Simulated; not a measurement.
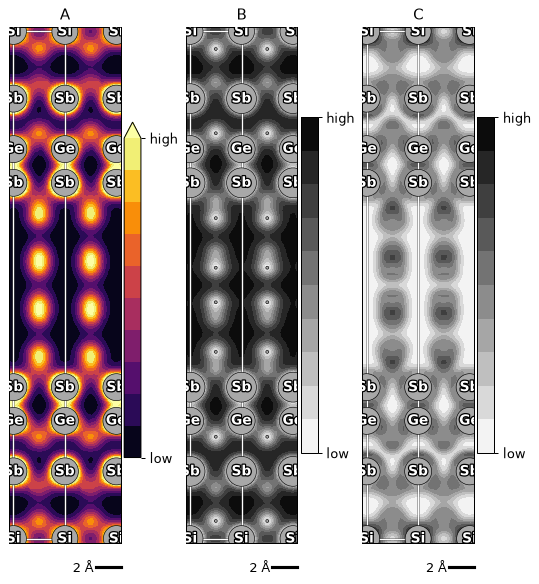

SiGe2Sb4: 3 fields on the (100) plane of the conventional cell, with unlabelled colour scales. Grey discs cover the atomic cores.

Space group R-3m; a cell that goes back to a database of computed crystals (as listed there, or changed since), not necessarily the ambient phase; started from the MgIn2Se4-166 prototype, which need not be the ambient phase.

The calculation used DFT, PBEsol, plane waves, PAW.

```
Si Ge Sb
1.0
     4.08355    0.00000    0.00000
    -2.04177    3.53646    0.00000
     0.00000    0.00000   40.22661
Si Ge Sb
3 6 12
Direct
  0.00000 0.00000 0.00000
  0.66667 0.33333 0.33333
  0.33333 0.66667 0.66667
  0.66667 0.33333 0.10120
  0.33333 0.66667 0.43454
  0.00000 0.00000 0.76787
  0.00000 0.00000 0.23213
  0.66667 0.33333 0.56546
  0.33333 0.66667 0.89880
  0.66667 0.33333 0.20075
  0.33333 0.66667 0.53409
  0.00000 0.00000 0.86742
  0.66667 0.33333 0.03478
  0.33333 0.66667 0.36812
  0.00000 0.00000 0.70145
  0.00000 0.00000 0.13258
  0.66667 0.33333 0.46591
  0.33333 0.66667 0.79925
  0.00000 0.00000 0.29855
  0.66667 0.33333 0.63188
  0.33333 0.66667 0.96522
```

Match the panels to the quantities (electron localisation function, electrostatic potential energy of an electron and valence pseudo-density).

Answer. Panel A: valence pseudo-density. Panel B: electrostatic potential energy of an electron (low next to the atoms, rising into the space between them). Panel C: electron localisation function. From the grid: Ge–Sb (2.67 Å): the density is about 0.43 e/Å³ at the midpoint; the ELF peaks at about 0.70 between the atoms.

Time and hardware: the PBEsol relaxation behind this (7 atoms in its input) took 45 s of wall time on 4 threads of Arm Neoverse V1, with a peak memory of 0.77 GiB. Command: `dft run input.yaml --threads 4 --pin off --max-ram 4608MiB --backend cpu --events-out ev --progress --plain --runs-dir out`. The host was shared, and the program was a development build.
